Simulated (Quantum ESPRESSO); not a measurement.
# puckered SnS, 1 layer: a series in strain along the second axis, part 2 of 7

Aim: how the results for puckered SnS, 1 layer change with strain along the second axis.

Quantum ESPRESSO 7.5; plane-wave DFT, PBE, GBRV ultrasoft pseudopotentials.

So far. Step 2 (Relaxing cell and ions of the reference):  The last row is no step: it is a fresh SCF in the final cell with a new plane-wave basis, +23 meV from the row before, a sign that the cell is biased by the basis (Pulay stress).

## Step 3: Relaxation with pw.x, -4 %

m0.relax.in reads:

```
&control
  prefix = 'm0.relax'
  outdir = './out'
  pseudo_dir = './pseudo'
  nstep = 40
  forc_conv_thr = 0.0003
  calculation = 'relax'
  tstress = .true.
/
&system
  ibrav = 0
  nat = 4
  ntyp = 2
  ecutwfc = 50
  ecutrho = 250
  occupations = 'smearing'
  smearing = 'fd'
  degauss = 0.002
/
&electrons
  conv_thr = 1e-09
  mixing_beta = 0.4
  electron_maxstep = 120
  mixing_mode = 'plain'
/
&ions
/
ATOMIC_SPECIES
  Sn  118.7100  sn_pbe_v1.4.uspp.F.UPF
  S   32.0600  s_pbe_v1.4.uspp.F.UPF
CELL_PARAMETERS angstrom
  4.20653114400000 0.00000000000000 0.00000000000000
  0.00000000000000 3.88487897664000 0.00000000000000
  0.00000000000000 0.00000000000000 17.63760000000000
ATOMIC_POSITIONS crystal
  Sn  0.032237732800 0.000000000000 0.417624779700
  S   0.467762267200 0.500000000000 0.436205084800
  S   0.967762267200 0.000000000000 0.563794915200
  Sn  0.532237732800 0.500000000000 0.582375220300
K_POINTS automatic
  8 8 1 0 0 0
```

Command:

```sh
OMP_NUM_THREADS=1 mpirun -n 4 pw.x -nk 4 -in m0.relax.in > m0.relax.out
```

What it wrote:

```text
[banner, memory and clock lines left out]
Program PWSCF v.7.5 starts
[citation notice left out]

[...]
Message from routine setup:
[...]
bravais-lattice index     =            0
     lattice parameter (alat)  =       7.9492  a.u.
     unit-cell volume          =    1945.0810 (a.u.)^3
     number of atoms/cell      =            4
     number of atomic types    =            2
     number of electrons       =        40.00
     number of Kohn-Sham states=           24
     kinetic-energy cutoff     =      50.0000  Ry
     charge density cutoff     =     250.0000  Ry
     scf convergence threshold =      1.0E-09
     mixing beta               =       0.4000
     number of iterations used =            8  plain     mixing
     energy convergence thresh.=      1.0E-04
     force convergence thresh. =      3.0E-04
     Exchange-correlation=  SLA  PW   PBX  PBC
                           (   1   4   3   4   0   0   0)
     nstep                     =           40

[...]
PseudoPot. # 1 for Sn read from file:
     ./pseudo/sn_pbe_v1.4.uspp.F.UPF
     Pseudo is Ultrasoft + core correction, Zval = 14.0
     Generated by new atomic code, or converted to UPF format
     Using radial grid of  891 points,  6 beta functions with:
                l(1) =   0
                l(2) =   0
                l(3) =   1
                l(4) =   1
                l(5) =   2
                l(6) =   2
     Q(r) pseudized with  8 coefficients,  rinner =    1.350   1.350   1.350
                                                       1.350   1.350

     PseudoPot. # 2 for S  read from file:
     ./pseudo/s_pbe_v1.4.uspp.F.UPF
     Pseudo is Ultrasoft + core correction, Zval =  6.0
     Generated by new atomic code, or converted to UPF format
     Using radial grid of  907 points,  6 beta functions with:
                l(1) =   0
                l(2) =   0
                l(3) =   1
                l(4) =   1
                l(5) =   2
                l(6) =   2
     Q(r) pseudized with  8 coefficients,  rinner =    1.300   1.300   1.300
                                                       1.300   1.300

     atomic species   valence    mass     pseudopotential
     Sn               14.00   118.71000     Sn( 1.00)
     S                 6.00    32.06000     S ( 1.00)

      4 Sym. Ops. (no inversion) found ( 2 have fractional translation)

[...]
number of k points=    25  Fermi-Dirac smearing, width (Ry)=  0.0020
[...]
Dense  grid:   129807 G-vectors     FFT dimensions: (  48,  40, 180)

     Smooth grid:    92889 G-vectors     FFT dimensions: (  36,  36, 160)

     Check: negative core charge=   -0.000002

     Initial potential from superposition of free atoms

     starting charge      37.9998, renormalised to      40.0000

     negative rho (up, down):  2.692E-04 0.000E+00
     Starting wfcs are   26 randomized atomic wfcs

     per-process dynamical memory:   118.1 Mb

     Self-consistent Calculation

     iteration #  1     ecut=    50.00 Ry     beta= 0.40
     Davidson diagonalization with overlap
     ethr =  1.00E-02,  avg # of iterations =  3.7

     negative rho (up, down):  9.438E-05 0.000E+00

     total energy              =    -366.58002285 Ry
     estimated scf accuracy    <       1.30386759 Ry

     iteration #  2     ecut=    50.00 Ry     beta= 0.40
[...]
negative rho (up, down):  1.838E-04 0.000E+00

[...]
total energy              =    -366.77440821 Ry
     estimated scf accuracy    <       0.10387819 Ry

     iteration #  3     ecut=    50.00 Ry     beta= 0.40
[...]
negative rho (up, down):  2.580E-04 0.000E+00

[...]
total energy              =    -366.79741863 Ry
     estimated scf accuracy    <       0.01114433 Ry

     iteration #  4     ecut=    50.00 Ry     beta= 0.40
[...]
negative rho (up, down):  3.119E-04 0.000E+00

[...]
total energy              =    -366.79880360 Ry
     estimated scf accuracy    <       0.00178913 Ry

     iteration #  5     ecut=    50.00 Ry     beta= 0.40
[...]
negative rho (up, down):  3.583E-04 0.000E+00

[...]
total energy              =    -366.79898992 Ry
     estimated scf accuracy    <       0.00033466 Ry

     iteration #  6     ecut=    50.00 Ry     beta= 0.40
[...]
negative rho (up, down):  3.672E-04 0.000E+00

[...]
total energy              =    -366.79906779 Ry
     estimated scf accuracy    <       0.00001292 Ry

[...]
iteration # 10     ecut=    50.00 Ry     beta= 0.40
[...]
negative rho (up, down):  3.794E-04 0.000E+00

[...]
total energy              =    -366.79907941 Ry
     estimated scf accuracy    <       0.00000001 Ry

     iteration # 11     ecut=    50.00 Ry     beta= 0.40
[...]
negative rho (up, down):  3.800E-04 0.000E+00

[...]
total energy              =    -366.79907942 Ry
     estimated scf accuracy    <       0.00000002 Ry

     iteration # 12     ecut=    50.00 Ry     beta= 0.40
[...]
negative rho (up, down):  3.802E-04 0.000E+00

[...]
total energy              =    -366.79907942 Ry
     estimated scf accuracy    <          3.0E-09 Ry

     iteration # 13     ecut=    50.00 Ry     beta= 0.40
[...]
negative rho (up, down):  3.807E-04 0.000E+00

[...]
End of self-consistent calculation

          k = 0.0000 0.0000 0.0000 ( 11615 PWs)   bands (ev):

   -21.2986 -21.2860 -21.2702 -21.2643 -21.2616 -21.2309 -21.2200 -21.2121
   -21.2050 -21.1947 -13.9199 -12.3579  -6.6118  -4.5181  -4.1952  -3.8234
    -3.2995  -2.3782  -2.0240  -0.3553   1.0714   3.2973   3.3146   4.2204

          k = 0.0000 0.1353 0.0000 ( 11575 PWs)   bands (ev):

   -21.2931 -21.2814 -21.2728 -21.2675 -21.2590 -21.2313 -21.2210 -21.2105
   -21.2075 -21.1943 -13.8183 -12.3276  -6.8348  -4.9118  -4.1713  -3.7148
    -3.2284  -2.3216  -1.6809  -0.4467   1.2146   3.2901   3.6479   3.6527

[...]
the Fermi energy is     0.4789 ev

!    total energy              =    -366.79907942 Ry
     estimated scf accuracy    <          6.0E-10 Ry
     smearing contrib. (-TS)   =      -0.00000000 Ry
     internal energy E=F+TS    =    -366.79907942 Ry

     The total energy is F=E-TS. E is the sum of the following terms:
     one-electron contribution =   -1105.07398290 Ry
     hartree contribution      =     565.50652910 Ry
     xc contribution           =    -102.87273676 Ry
     ewald contribution        =     275.64111113 Ry

     convergence has been achieved in  13 iterations

     negative rho (up, down):  3.807E-04 0.000E+00

     Forces acting on atoms (cartesian axes, Ry/au):

     atom    1 type  1   force =    -0.00356709    0.00000000   -0.00708529
     atom    2 type  2   force =     0.00356709    0.00000000    0.00000083
     atom    3 type  2   force =     0.00356709    0.00000000   -0.00000083
     atom    4 type  1   force =    -0.00356709   -0.00000000    0.00708529

     Total force =     0.012300     Total SCF correction =     0.000127

     Computing stress (Cartesian axis) and pressure

     negative rho (up, down):  3.807E-04 0.000E+00
          total   stress  (Ry/bohr**3)                   (kbar)     P=        6.69
   0.00005632   0.00000000   0.00000000            8.28        0.00        0.00
   0.00000000   0.00009011   0.00000000            0.00       13.26        0.00
   0.00000000   0.00000000  -0.00000999            0.00        0.00       -1.47

     BFGS Geometry Optimization
     Energy error            =      1.5E-04 Ry
     Gradient error          =      7.1E-03 Ry/Bohr

     number of scf cycles    =   1
     number of bfgs steps    =   0

     energy             new  =    -366.7990794245 Ry

     new trust radius        =       0.0079325592 bohr
     new conv_thr            =       0.0000000010 Ry

ATOMIC_POSITIONS (crystal)
Sn               0.0317889971        0.0000000000        0.4174122011
S                0.4682110029        0.5000000000        0.4362051098
S                0.9682110029        0.0000000000        0.5637948902
Sn               0.5317889971        0.5000000000        0.5825877989

[...]
NEW-OLD atomic charge density approx. for the potential

     Check: negative core charge=   -0.000002

     negative rho (up, down):  3.786E-04 0.000E+00

     per-process dynamical memory:   125.3 Mb

[...]
!    total energy              =    -366.79921990 Ry
[...]
Total force =     0.010653     Total SCF correction =     0.000042
[...]
number of bfgs steps    =   1
[...]
energy             new  =    -366.7992199014 Ry
[...]
WARNING: bfgs curvature condition failed, Theta= 0.927
     new trust radius        =       0.0087258151 bohr
[...]
!    total energy              =    -366.79935373 Ry
[...]
Total force =     0.009055     Total SCF correction =     0.000004
[...]
number of bfgs steps    =   2
[...]
energy             new  =    -366.7993537339 Ry
[...]
new trust radius        =       0.0130887227 bohr
[...]
!    total energy              =    -366.79951804 Ry
[...]
Total force =     0.007032     Total SCF correction =     0.000006
[...]
number of bfgs steps    =   3
[...]
energy             new  =    -366.7995180427 Ry
[...]
new trust radius        =       0.0196330840 bohr
[...]
!    total energy              =    -366.79969066 Ry
[...]
Total force =     0.005083     Total SCF correction =     0.000025
[...]
number of bfgs steps    =   4
[...]
energy             new  =    -366.7996906594 Ry
[...]
new trust radius        =       0.0277152022 bohr
[...]
!    total energy              =    -366.79980784 Ry
[...]
Total force =     0.005284     Total SCF correction =     0.000014
[...]
number of bfgs steps    =   5
[...]
energy             new  =    -366.7998078381 Ry
[...]
new trust radius        =       0.0077786156 bohr
[...]
!    total energy              =    -366.79984032 Ry
[...]
!    total energy              =    -366.79996800 Ry
[...]
Total force =     0.002107     Total SCF correction =     0.000009
[...]
number of bfgs steps    =   9
[...]
energy             new  =    -366.7999680041 Ry
[...]
new trust radius        =       0.0045459334 bohr
[...]
!    total energy              =    -366.79997525 Ry
[...]
Total force =     0.002137     Total SCF correction =     0.000014
[...]
number of bfgs steps    =  10
[...]
energy             new  =    -366.7999752521 Ry
[...]
new trust radius        =       0.0050005267 bohr
[...]
Self-consistent Calculation

     iteration #  1     ecut=    50.00 Ry     beta= 0.40
[...]
```

Wall time 14 min (4 MPI ranks of Intel Xeon Platinum 8259CL at 2.50GHz (Skylake/Cascade Lake), shared host); peak memory 1 GiB.

Relaxation path:

```
step  energy less that of the first step (eV)  largest force (eV/Å)
   1                                   0.0000                0.2040
   2                                  -0.0019                0.1749
   3                                  -0.0037                0.1456
   4                                  -0.0060                0.1049
   5                                  -0.0083                0.0779
   6                                  -0.0099                0.0930
   7                                  -0.0104                0.0891
   8                                  -0.0109                0.0787
   9                                  -0.0115                0.0582
  10                                  -0.0121                0.0282
  11                                  -0.0122                0.0307
  12                                  -0.0123                0.0371
  13                                  -0.0125                0.0440
  14                                  -0.0128                0.0472
  15                                  -0.0132                0.0396
  16                                  -0.0134                0.0209
  17                                  -0.0135                0.0034
```

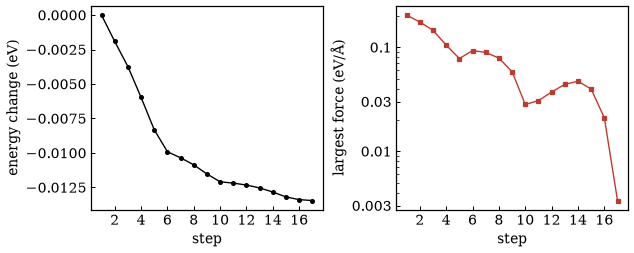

Energy and largest force along the relaxation.

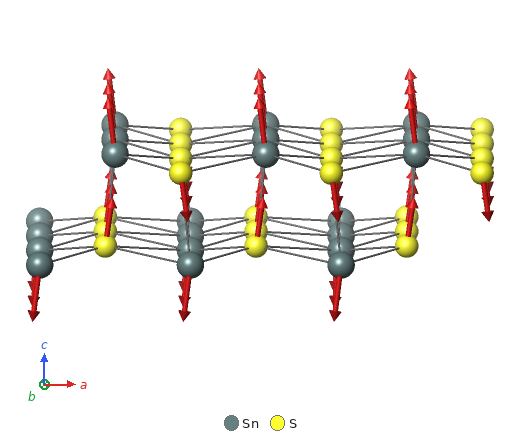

Displacements in the relaxation, exaggerated; the longest in the cell stands for 0.06 Å. 3×3×1 cells are drawn. Some periodic images of atoms are drawn too.

The atoms that moved most (Å):

```
atom      dx     dy      dz  length
 Sn4  -0.008  0.000   0.063   0.064
 Sn1  -0.008  0.000  -0.063   0.064
  S3   0.008  0.000  -0.054   0.055
  S2   0.008  0.000   0.054   0.055
```

The relaxed structure:

```cif
data_structure
_symmetry_space_group_name_H-M 'P 1'
_symmetry_Int_Tables_number 1
_cell_length_a 4.2065
_cell_length_b 3.8849
_cell_length_c 17.6376
_cell_angle_alpha 90.000
_cell_angle_beta 90.000
_cell_angle_gamma 90.000
_cell_volume 288.23
loop_
_atom_site_label
_atom_site_type_symbol
_atom_site_fract_x
_atom_site_fract_y
_atom_site_fract_z
_atom_site_occupancy
Sn1 Sn 0.03036 0.00000 0.41405 1
S2 S 0.46964 0.50000 0.43929 1
S3 S 0.96964 0.00000 0.56071 1
Sn4 Sn 0.53036 0.50000 0.58595 1
```

The relaxation lowers the energy by 3 meV an atom.

Numbers from this step:

- free energy: -4990.5692 eV
- Fermi energy: 0.3952 eV

## Step 4: Self-consistent run, -4 %

The self-consistent run of this member.

m0.scf.in reads:

```
&control
  prefix = 'm0.scf'
  outdir = './out'
  pseudo_dir = './pseudo'
  calculation = 'scf'
  tprnfor = .true.
/
&system
  ibrav = 0
  nat = 4
  ntyp = 2
  ecutwfc = 40
  ecutrho = 200
  occupations = 'smearing'
  smearing = 'fd'
  degauss = 0.002
  nbnd = 24
/
&electrons
  conv_thr = 1e-09
  mixing_beta = 0.4
  electron_maxstep = 120
  mixing_mode = 'plain'
/
ATOMIC_SPECIES
  Sn  118.7100  sn_pbe_v1.4.uspp.F.UPF
  S   32.0600  s_pbe_v1.4.uspp.F.UPF
CELL_PARAMETERS angstrom
  4.20653114400000 0.00000000000000 0.00000000000000
  0.00000000000000 3.88487897664000 0.00000000000000
  0.00000000000000 0.00000000000000 17.63760000000000
ATOMIC_POSITIONS crystal
  Sn  0.030362402600 0.000000000000 0.414050538000
  S   0.469637597400 0.500000000000 0.439289096800
  S   0.969637597400 0.000000000000 0.560710903200
  Sn  0.530362402600 0.500000000000 0.585949462000
K_POINTS automatic
  8 8 1 0 0 0
```

Command:

```sh
OMP_NUM_THREADS=1 mpirun -n 4 pw.x -nk 4 -in m0.scf.in > m0.scf.out
```

What it wrote:

```text
[banner, memory and clock lines left out]
Program PWSCF v.7.5 starts
[citation notice left out]

[...]
Message from routine setup:
[...]
bravais-lattice index     =            0
     lattice parameter (alat)  =       7.9492  a.u.
     unit-cell volume          =    1945.0810 (a.u.)^3
     number of atoms/cell      =            4
     number of atomic types    =            2
     number of electrons       =        40.00
     number of Kohn-Sham states=           24
     kinetic-energy cutoff     =      40.0000  Ry
     charge density cutoff     =     200.0000  Ry
     scf convergence threshold =      1.0E-09
     mixing beta               =       0.4000
     number of iterations used =            8  plain     mixing
     Exchange-correlation=  SLA  PW   PBX  PBC
                           (   1   4   3   4   0   0   0)

[...]
PseudoPot. # 1 for Sn read from file:
     ./pseudo/sn_pbe_v1.4.uspp.F.UPF
     Pseudo is Ultrasoft + core correction, Zval = 14.0
     Generated by new atomic code, or converted to UPF format
     Using radial grid of  891 points,  6 beta functions with:
                l(1) =   0
                l(2) =   0
                l(3) =   1
                l(4) =   1
                l(5) =   2
                l(6) =   2
     Q(r) pseudized with  8 coefficients,  rinner =    1.350   1.350   1.350
                                                       1.350   1.350

     PseudoPot. # 2 for S  read from file:
     ./pseudo/s_pbe_v1.4.uspp.F.UPF
     Pseudo is Ultrasoft + core correction, Zval =  6.0
     Generated by new atomic code, or converted to UPF format
     Using radial grid of  907 points,  6 beta functions with:
                l(1) =   0
                l(2) =   0
                l(3) =   1
                l(4) =   1
                l(5) =   2
                l(6) =   2
     Q(r) pseudized with  8 coefficients,  rinner =    1.300   1.300   1.300
                                                       1.300   1.300

     atomic species   valence    mass     pseudopotential
     Sn               14.00   118.71000     Sn( 1.00)
     S                 6.00    32.06000     S ( 1.00)

      4 Sym. Ops. (no inversion) found ( 2 have fractional translation)

[...]
number of k points=    25  Fermi-Dirac smearing, width (Ry)=  0.0020
[...]
Dense  grid:    92889 G-vectors     FFT dimensions: (  36,  36, 160)

     Smooth grid:    66431 G-vectors     FFT dimensions: (  36,  30, 135)

     Initial potential from superposition of free atoms

     starting charge      37.9998, renormalised to      40.0000

     negative rho (up, down):  2.739E-04 0.000E+00
     Starting wfcs are   26 randomized atomic wfcs

     per-process dynamical memory:    84.2 Mb

     Self-consistent Calculation

     iteration #  1     ecut=    40.00 Ry     beta= 0.40
     Davidson diagonalization with overlap
     ethr =  1.00E-02,  avg # of iterations =  3.9

     negative rho (up, down):  4.073E-05 0.000E+00

     total energy              =    -366.61507273 Ry
     estimated scf accuracy    <       1.29950003 Ry

     iteration #  2     ecut=    40.00 Ry     beta= 0.40
[...]
negative rho (up, down):  8.348E-06 0.000E+00

[...]
total energy              =    -366.75132163 Ry
     estimated scf accuracy    <       0.11065636 Ry

     iteration #  3     ecut=    40.00 Ry     beta= 0.40
[...]
negative rho (up, down):  7.340E-06 0.000E+00

[...]
total energy              =    -366.78485724 Ry
     estimated scf accuracy    <       0.00930397 Ry

     iteration #  4     ecut=    40.00 Ry     beta= 0.40
[...]
negative rho (up, down):  3.471E-05 0.000E+00

[...]
total energy              =    -366.78710307 Ry
     estimated scf accuracy    <       0.00131651 Ry

     iteration #  5     ecut=    40.00 Ry     beta= 0.40
[...]
negative rho (up, down):  3.954E-05 0.000E+00

[...]
total energy              =    -366.78738666 Ry
     estimated scf accuracy    <       0.00007673 Ry

     iteration #  6     ecut=    40.00 Ry     beta= 0.40
[...]
negative rho (up, down):  3.807E-05 0.000E+00

[...]
total energy              =    -366.78741389 Ry
     estimated scf accuracy    <       0.00001853 Ry

[...]
iteration #  9     ecut=    40.00 Ry     beta= 0.40
[...]
negative rho (up, down):  4.602E-05 0.000E+00

[...]
total energy              =    -366.78742127 Ry
     estimated scf accuracy    <       0.00000031 Ry

     iteration # 10     ecut=    40.00 Ry     beta= 0.40
[...]
negative rho (up, down):  4.685E-05 0.000E+00

[...]
total energy              =    -366.78742138 Ry
     estimated scf accuracy    <       0.00000002 Ry

     iteration # 11     ecut=    40.00 Ry     beta= 0.40
[...]
negative rho (up, down):  4.738E-05 0.000E+00

[...]
total energy              =    -366.78742139 Ry
     estimated scf accuracy    <          8.5E-09 Ry

     iteration # 12     ecut=    40.00 Ry     beta= 0.40
[...]
negative rho (up, down):  4.820E-05 0.000E+00

[...]
End of self-consistent calculation

          k = 0.0000 0.0000 0.0000 (  8285 PWs)   bands (ev):

   -21.2868 -21.2792 -21.2590 -21.2547 -21.2425 -21.2159 -21.2065 -21.1971
   -21.1943 -21.1834 -13.8293 -12.2105  -6.7088  -4.3689  -4.2347  -3.7552
    -3.1877  -2.2452  -1.8416  -0.2720   1.0316   3.2232   3.4269   4.1937

          k = 0.0000 0.1353 0.0000 (  8267 PWs)   bands (ev):

   -21.2819 -21.2747 -21.2616 -21.2578 -21.2406 -21.2160 -21.2075 -21.1967
   -21.1958 -21.1832 -13.7278 -12.1834  -6.9012  -4.7924  -4.1563  -3.6406
    -3.1432  -2.1735  -1.5540  -0.3893   1.1964   3.1890   3.6046   4.0938

[...]
the Fermi energy is     0.3980 ev

!    total energy              =    -366.78742140 Ry
     estimated scf accuracy    <          2.8E-10 Ry
     smearing contrib. (-TS)   =      -0.00000000 Ry
     internal energy E=F+TS    =    -366.78742140 Ry

     The total energy is F=E-TS. E is the sum of the following terms:
     one-electron contribution =   -1090.22941640 Ry
     hartree contribution      =     558.12247240 Ry
     xc contribution           =    -102.84092665 Ry
     ewald contribution        =     268.16044925 Ry

     convergence has been achieved in  12 iterations

     negative rho (up, down):  4.820E-05 0.000E+00

     Forces acting on atoms (cartesian axes, Ry/au):

     atom    1 type  1   force =    -0.00000946    0.00000000   -0.00006662
     atom    2 type  2   force =     0.00000946   -0.00000000   -0.00011812
     atom    3 type  2   force =     0.00000946    0.00000000    0.00011812
     atom    4 type  1   force =    -0.00000946   -0.00000000    0.00006662

     Total force =     0.000193     Total SCF correction =     0.000053
     SCF correction compared to forces is large: reduce conv_thr to get better values

[...]
```

The job ended after 38 s (4 MPI ranks; peak memory 0.55 GiB).

Numbers from this step:

- free energy: -4990.3971 eV
- Fermi energy: 0.398 eV
- valence top, on the run's zero: -0.1620 eV
- conduction bottom, on the run's zero: 1.032 eV
- gap by band count: 1.194 eV

[end of part 2 of 7]

[Logs are printed without paths, hosts, clocks, repeated set-up lines and the standing remarks that a program may print on its own settings, such as how far it seeks lower states.]

[Hosts, paths, dates, database ids (printed as entryN), source tags and the programs' standing remarks are cut or masked in the printed files.]

[Maps of the electrostatic potential energy from the unnamed code leave out the sawtooth potential of an applied field or a dipole correction, so their vacuum need not be flat; planar profiles and work functions include it.]
